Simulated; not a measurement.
# Free-standing square Fe monolayer, spacing 3.024 A from above and from the side

Free-standing square Fe monolayer, spacing 3.024 A; a = 3.024 Å in the plane. The atoms were relaxed with PBEsol.

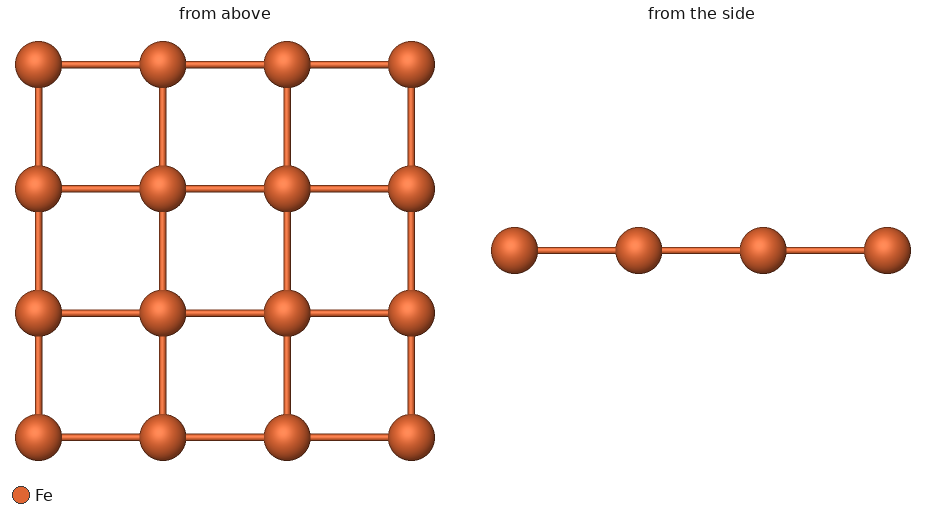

All atoms lie in one plane. Around each Fe lie four Fe, in a flat square, 3.02 Å away.

Measured cost: 1.5 s on 4 threads of Intel Xeon Platinum 8375C at 2.90GHz (Ice Lake), shared host (relaxation of atoms, PBEsol, spin-polarised, Fe, 1 atom, k-mesh 12×12×1, cutoff 420 eV).
